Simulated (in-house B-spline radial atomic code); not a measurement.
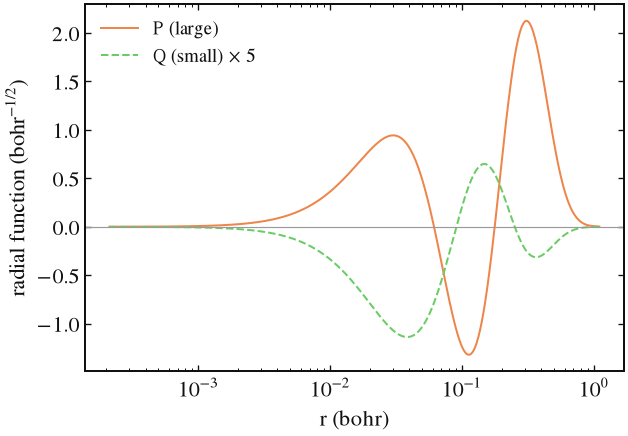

System: the Pu⁴⁹⁺ ion, configuration [Ar] 3d10 4s2 4p5 4d10 (4p1/2: 2, 4p3/2: 3). Level of theory: Dirac-Hartree-Fock, average of configuration, Fermi nucleus, basis-set limit. Computed with an in-house B-spline radial code.

The plot shows the large and small radial components of the 4p3/2 spinor.

> What does the plot show?

The spinor has κ = −2: the large component has l = 1 and 2 radial nodes (r = 0.0615 and 0.177 bohr), the small one has l = 2. The small component carries 0.41 % of the norm; ⟨r⟩ = 0.314 bohr and the eigenvalue is −3184 eV.

Timing: the run behind this took 0.33 s on one thread (processor not recorded).
